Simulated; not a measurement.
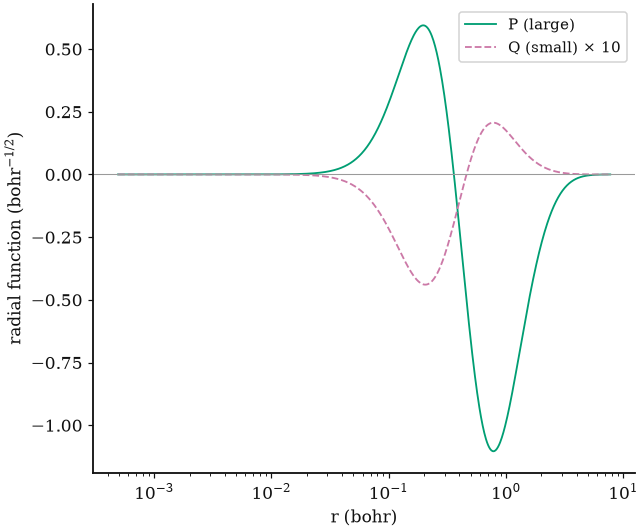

No²⁺ (Z = 102, 100 electrons); electrons: [Rn] 5f11 6d3 (5f5/2: 6, 5f7/2: 5, 6d3/2: 3). The calculation used the in-house radial solver at this level: Dirac Kohn-Sham, PBEsol, spin-unpolarised, spherical densities, point nucleus.

The plot shows the large and small radial components of one occupied spinor.

### Which spinor (n, l, j) is it?

It is 5f7/2. The spinor has κ = −4: the large component has l = 3 and 1 radial node (r = 0.359 bohr), the small one has l = 4. The small component carries 0.062 % of the norm; ⟨r⟩ = 0.980 bohr and the eigenvalue is −33.7 eV. The nodes of P give n − l − 1 and its extent picks the shell; Q has as many nodes as P for κ < 0 and one more for κ > 0.

Cost: the run behind this needed 0.21 s (wall time) on one thread of Arm Neoverse V2. The host was shared with other jobs, which can slow a run.
